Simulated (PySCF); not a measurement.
# One shape, several levels: C5H7N (2-methyl-1H-pyrrole)

We compute a comparison of 5 runs (HF/STO-3G, HF/def2-SVPD, B3LYP/6-31G*, PBE0/def2-SVP, B3LYP/6-31+G*) of C5H7N (2-methyl-1H-pyrrole). The job is set up through a Python script.

Program for the calculation: PySCF 2.14.0.

## 1. Starting point

The species is C5H7N (13 atoms), meant as a singlet with charge 0. As SMILES, `Cc1ccc[nH]1`. Geometry: relaxed at PBE0-D4/def2-TZVP.

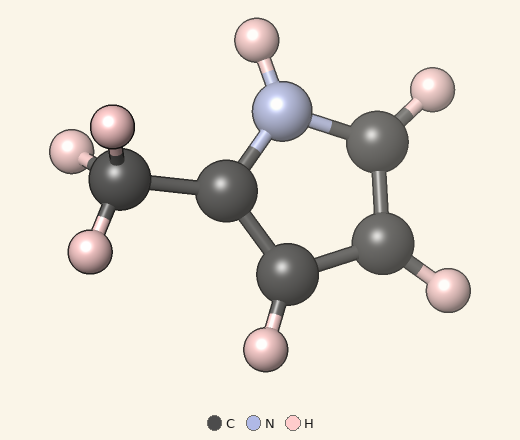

Viewed from a chosen angle; carbon dark grey, nitrogen light blue, hydrogen pink.

## 2. Energy and forces at HF/STO-3G (run 1)

The input, calc.py:

```python
from pyscf import gto

mol = gto.M(
    atom=[
    ('C', (-0.349910, -0.743020, 1.739150)),
    ('C', (-0.027810, -0.213960, 0.390360)),
    ('C', (0.946110, -0.570620, -0.509790)),
    ('C', (0.809510, 0.259290, -1.651460)),
    ('C', (-0.244690, 1.100250, -1.416530)),
    ('N', (-0.741230, 0.802960, -0.178710)),
    ('H', (0.342250, -1.545050, 1.995040)),
    ('H', (-1.364040, -1.152820, 1.788600)),
    ('H', (-0.265600, 0.026450, 2.513510)),
    ('H', (1.678550, -1.348750, -0.358060)),
    ('H', (1.415820, 0.241350, -2.543370)),
    ('H', (-0.678780, 1.878880, -2.022560)),
    ('H', (-1.520190, 1.265030, 0.253820)),
],
    max_memory=1860,
    charge=0,
    verbose=4,
    basis='sto-3g',
    spin=0,
)

mf = mol.RHF()
mf.conv_tol = 1e-10
mf.kernel()
if not mf.converged:
    mf = mf.newton().run(mf.mo_coeff, mf.mo_occ)

energy = mf.e_tot
print('Final energy', energy)
grad = mf.nuc_grad_method().kernel()
dip = mf.dip_moment()
pop, q = mf.mulliken_pop()
```

Command:

```console
$ OMP_NUM_THREADS=1 python calc.py
```

Output:

```text
PySCF version 2.14.0

[... 69 lines left out ...]
converged SCF energy = -244.811732172079
Final energy -244.81173217207916
[... 11 lines left out ...]
Dipole moment(X, Y, Z, Debye): -1.48914,  0.74825,  1.04624
[... 12 lines left out ...]
pop of  2 C 2s            1.12280
pop of  2 C 2px           1.00821
pop of  2 C 2py           1.02732
pop of  2 C 2pz           0.95725
pop of  3 C 1s            1.99267
pop of  3 C 2s            1.12392
pop of  3 C 2px           0.99877
pop of  3 C 2py           1.00054
pop of  3 C 2pz           0.98577
pop of  4 C 1s            1.99280
pop of  4 C 2s            1.10015
pop of  4 C 2px           1.00513
pop of  4 C 2py           1.03787
pop of  4 C 2pz           0.84696
pop of  5 N 1s            1.99469
pop of  5 N 2s            1.43498
pop of  5 N 2px           1.31448
pop of  5 N 2py           1.35054
pop of  5 N 2pz           1.21685
pop of  6 H 1s            0.92492
pop of  7 H 1s            0.93458
pop of  8 H 1s            0.93460
pop of  9 H 1s            0.94856
pop of  10 H 1s           0.94485
pop of  11 H 1s           0.93419
pop of  12 H 1s           0.78255
 ** Mulliken atomic charges  **
charge of    0C =     -0.18852
charge of    1C =      0.09712
charge of    2C =     -0.10824
charge of    3C =     -0.10168
charge of    4C =      0.01709
charge of    5N =     -0.31152
charge of    6H =      0.07508
charge of    7H =      0.06542
charge of    8H =      0.06540
charge of    9H =      0.05144
charge of   10H =      0.05515
charge of   11H =      0.06581
charge of   12H =      0.21745
```

It took 4.2 s on 1 thread of Intel Xeon at 2.50GHz (Skylake/Cascade Lake), shared host; peak memory 0.12 GiB.

## 3. Energy and forces at HF/def2-SVPD (run 2)

calc.py: that of step 2 with these lines changed.

```diff
@@ -1 +1,2 @@
+import pyscf.grad
 from pyscf import gto
@@ -19,6 +20,5 @@
     max_memory=1860,
-    charge=0,
+    basis='def2-svpd',
+    spin=0,
     verbose=4,
-    basis='sto-3g',
-    spin=0,
 )
@@ -31,6 +31,5 @@
 
-energy = mf.e_tot
-print('Final energy', energy)
-grad = mf.nuc_grad_method().kernel()
-dip = mf.dip_moment()
-pop, q = mf.mulliken_pop()
+e_final = mf.e_tot
+print('E(%s) = %.9f' % ('HF', e_final))
+grad = mf.Gradients().kernel()
+mf.analyze()
```

Command:

```console
$ OMP_NUM_THREADS=1 python calc.py
```

Output:

```text
PySCF version 2.14.0

[... 90 lines left out ...]
DFT Exchange-Correlation Energy =      -35.006040156339907
[... 17 lines left out ...]
MO #16  energy= -0.581264781063924 occ= 2
[... 15 lines left out ...]
MO #32  energy= 0.227107659714817  occ= 0
[... 15 lines left out ...]
MO #48  energy= 0.41831202838572   occ= 0
[... 15 lines left out ...]
MO #64  energy= 0.53446514669752   occ= 0
[... 15 lines left out ...]
MO #80  energy= 0.736934943809391  occ= 0
[... 15 lines left out ...]
MO #96  energy= 1.08960997188034   occ= 0
[... 15 lines left out ...]
MO #112 energy= 1.40029983506209   occ= 0
[... 15 lines left out ...]
MO #128 energy= 1.92498865049323   occ= 0
[... 15 lines left out ...]
MO #144 energy= 2.3725013432216    occ= 0
[... 15 lines left out ...]
MO #160 energy= 2.95619979582909   occ= 0
[... 15 lines left out ...]
MO #176 energy= 4.09114455237593   occ= 0
[... 153 lines left out ...]
pop of  9 H 3pz           0.00091
pop of  10 H 1s           0.89174
pop of  10 H 2s           0.00736
pop of  10 H 2px          0.00144
pop of  10 H 2py          0.00101
pop of  10 H 2pz          0.00177
pop of  10 H 3px          0.00077
pop of  10 H 3py          0.00097
pop of  10 H 3pz          0.00045
pop of  11 H 1s           0.88473
pop of  11 H 2s           0.00808
pop of  11 H 2px          0.00135
pop of  11 H 2py          0.00200
pop of  11 H 2pz          0.00177
pop of  11 H 3px          0.00091
pop of  11 H 3py          0.00070
pop of  11 H 3pz          0.00063
pop of  12 H 1s           0.74891
pop of  12 H 2s           0.00878
pop of  12 H 2px          0.00330
pop of  12 H 2py          0.00272
pop of  12 H 2pz          0.00144
pop of  12 H 3px          0.00069
pop of  12 H 3py          0.00093
pop of  12 H 3pz          0.00086
 ** Mulliken atomic charges  **
charge of    0C =     -0.24788
charge of    1C =      0.08501
charge of    2C =     -0.18767
charge of    3C =     -0.16591
charge of    4C =     -0.05311
charge of    5N =     -0.21732
charge of    6H =      0.09793
charge of    7H =      0.08616
charge of    8H =      0.08613
charge of    9H =      0.08999
charge of   10H =      0.09449
charge of   11H =      0.09983
charge of   12H =      0.23236
Dipole moment(X, Y, Z, Debye): -1.49076,  0.66579,  1.18251
```

It took 1.9 min on 1 thread of Intel Xeon at 2.50GHz (Skylake/Cascade Lake), shared host; peak memory 1 GiB.

## 4. Energy and gradient at B3LYP/6-31G(d) (Cartesian functions) (run 3)

The input, job.py:

```python
# Cc1ccc[nH]1
import pyscf.grad
from pyscf import gto, dft

mol = gto.Mole()
mol.atom = '''
C     -0.661234    -1.404104     3.286517
C     -0.052553    -0.404326     0.737673
C      1.787889    -1.078316    -0.963363
C      1.529752     0.489987    -3.120807
C     -0.462397     2.079171    -2.676854
N     -1.400722     1.517374    -0.337713
H      0.646759    -2.919721     3.770079
H     -2.577662    -2.178514     3.379964
H     -0.501911     0.049983     4.749846
H      3.172000    -2.548768    -0.676635
H      2.675512     0.456085    -4.806273
H     -1.282708     3.550569    -3.822084
H     -2.872743     2.390560     0.479650
'''
mol.verbose = 3
mol.basis = '6-31g*'
mol.cart = True
mol.max_memory = 1860
mol.unit = 'bohr'
mol.build()

mf = dft.RKS(mol, xc='b3lyp')
mf.grids.level = 5
mf.conv_tol = 1e-10
mf.kernel()
if not mf.converged:
    mf = mf.newton().run(mf.mo_coeff, mf.mo_occ)

e_final = mf.e_tot
print('E = %.10f Eh' % e_final)
grad = mf.Gradients().kernel()
dip = mf.dip_moment()
pop, q = mf.mulliken_pop()
```

Command:

```console
$ OMP_NUM_THREADS=1 python job.py
```

Output:

```text
converged SCF energy = -249.485536313891
[... 9 lines left out ...]
Dipole moment(X, Y, Z, Debye): -1.49154,  0.73698,  1.06807
[... 79 lines left out ...]
pop of  5  N 2px          0.86132
pop of  5  N 2py          0.86912
pop of  5  N 2pz          0.84076
pop of  5  N 3px          0.47803
pop of  5  N 3py          0.49465
pop of  5  N 3pz          0.40455
pop of  5  N 3dxx         0.00182
pop of  5  N 3dxy         0.00798
pop of  5  N 3dxz         0.01056
pop of  5  N 3dyy        -0.00610
pop of  5  N 3dyz         0.00786
pop of  5  N 3dzz         0.00000
pop of  6  H 1s           0.52544
pop of  6  H 2s           0.30631
pop of  7  H 1s           0.52594
pop of  7  H 2s           0.31958
pop of  8  H 1s           0.52595
pop of  8  H 2s           0.31964
pop of  9  H 1s           0.53227
pop of  9  H 2s           0.35650
pop of  10  H 1s          0.53203
pop of  10  H 2s          0.35143
pop of  11  H 1s          0.53117
pop of  11  H 2s          0.33509
pop of  12  H 1s          0.51199
pop of  12  H 2s          0.16754
 ** Mulliken atomic charges  **
charge of    0C =     -0.52981
charge of    1C =      0.32882
charge of    2C =     -0.21191
charge of    3C =     -0.17842
charge of    4C =      0.02692
charge of    5N =     -0.59472
charge of    6H =      0.16826
charge of    7H =      0.15448
charge of    8H =      0.15441
charge of    9H =      0.11122
charge of   10H =      0.11654
charge of   11H =      0.13373
charge of   12H =      0.32047
```

It took 1.8 min on 1 thread of Intel Xeon at 2.50GHz (Skylake/Cascade Lake), shared host; peak memory 1.1 GiB.

Run 4 isn't shown in full; the table further down has it.

## 5. Energy and forces at B3LYP/6-31+G(d) (spherical functions) (run 5)

The input, input.py:

```python
from pyscf import gto, dft

system = gto.M(
    atom='''
C       -0.349910      -0.743020       1.739150
C       -0.027810      -0.213960       0.390360
C        0.946110      -0.570620      -0.509790
C        0.809510       0.259290      -1.651460
C       -0.244690       1.100250      -1.416530
N       -0.741230       0.802960      -0.178710
H        0.342250      -1.545050       1.995040
H       -1.364040      -1.152820       1.788600
H       -0.265600       0.026450       2.513510
H        1.678550      -1.348750      -0.358060
H        1.415820       0.241350      -2.543370
H       -0.678780       1.878880      -2.022560
H       -1.520190       1.265030       0.253820
''',
    verbose=4,
    basis='6-31+g*',
    max_memory=1860,
    charge=0,
    spin=0,
)

ks = dft.RKS(system, xc='b3lyp')
ks.grids.level = 5
ks.conv_tol = 1e-10
ks.kernel()
if not ks.converged:
    ks = ks.newton().run(ks.mo_coeff, ks.mo_occ)

etot = ks.e_tot
print('Final energy', etot)
grad = ks.nuc_grad_method().kernel()
dip = ks.dip_moment()
pop, q = ks.mulliken_pop()
```

Command:

```console
$ OMP_NUM_THREADS=1 python input.py
```

Output:

```text
PySCF version 2.14.0

[... 83 lines left out ...]
converged SCF energy = -249.492751702911
Final energy -249.4927517029113
[... 12 lines left out ...]
Dipole moment(X, Y, Z, Debye): -1.51667,  0.68026,  1.19837
[... 97 lines left out ...]
pop of  5 N 2pz           0.84162
pop of  5 N 3px           0.46948
pop of  5 N 3py           0.47981
pop of  5 N 3pz           0.39638
pop of  5 N 4px           0.02473
pop of  5 N 4py           0.01626
pop of  5 N 4pz          -0.01104
pop of  5 N 3dxy          0.00772
pop of  5 N 3dyz          0.00776
pop of  5 N 3dz^2         0.00892
pop of  5 N 3dxz          0.01036
pop of  5 N 3dx2-y2       0.00632
pop of  6 H 1s            0.52791
pop of  6 H 2s            0.25555
pop of  7 H 1s            0.52848
pop of  7 H 2s            0.26155
pop of  8 H 1s            0.52849
pop of  8 H 2s            0.26163
pop of  9 H 1s            0.53203
pop of  9 H 2s            0.30078
pop of  10 H 1s           0.53166
pop of  10 H 2s           0.29593
pop of  11 H 1s           0.53042
pop of  11 H 2s           0.29157
pop of  12 H 1s           0.51091
pop of  12 H 2s           0.09423
 ** Mulliken atomic charges  **
charge of    0C =     -1.08713
charge of    1C =      0.21289
charge of    2C =      0.17315
charge of    3C =     -0.28763
charge of    4C =     -0.10733
charge of    5N =     -0.45281
charge of    6H =      0.21654
charge of    7H =      0.20997
charge of    8H =      0.20988
charge of    9H =      0.16718
charge of   10H =      0.17241
charge of   11H =      0.17801
charge of   12H =      0.39486
```

Wall time 2.3 min (1 thread of Intel Xeon at 2.50GHz (Skylake/Cascade Lake), shared host); peak memory 1.3 GiB.

## 6. Overview of the runs

| run | level | Cartesian functions | integration grid | energy (Eh) | dipole moment (D) | HOMO energy (eV) | LUMO energy (eV) | wall time |
| --- | --- | --- | --- | --- | --- | --- | --- | --- |
| 1 | HF/STO-3G | no | – | -244.811732 | 1.97 | -6.12 | 8.87 | 4.2 s |
| 2 | HF/def2-SVPD | no | – | -247.681601 | 2.02 | -7.84 | 2.65 | 1.9 min |
| 3 | B3LYP/6-31G* (Cartesian functions) | yes | 5 | -249.485536 | 1.98 | -5.23 | 1.46 | 1.8 min |
| 4 | PBE0/def2-SVP | no | 5 | -249.018923 | 2.12 | -5.74 | 1.34 | 1.8 min |
| 5 | B3LYP/6-31+G* (spherical functions) | no | 5 | -249.492752 | 2.05 | -5.57 | -0.05 | 2.3 min |

## 7. What came out

| quantity | value |
| --- | --- |
| run 5: total energy | -249.49275 Eh |
| run 5: dipole moment | 2.05 D |
| run 5: HOMO energy | -5.57 eV |
| run 5: LUMO energy | -0.05 eV |
| run 5: HOMO–LUMO gap | 5.52 eV |
| run 5: largest force on an atom | 0.632 eV/Å |

The dipole moment (its size) runs from 1.97 D (HF/STO-3G) to 2.12 D (PBE0/def2-SVP). The two ends differ in method and basis. The HOMO–LUMO gap runs from 5.52 eV (B3LYP/6-31+G*) to 14.99 eV (HF/STO-3G). Totals of different functionals can't be ranked against each other. In run 1 the basis is minimal, so the values are rough. All runs together took 7.8 min, the longest 2.3 min.
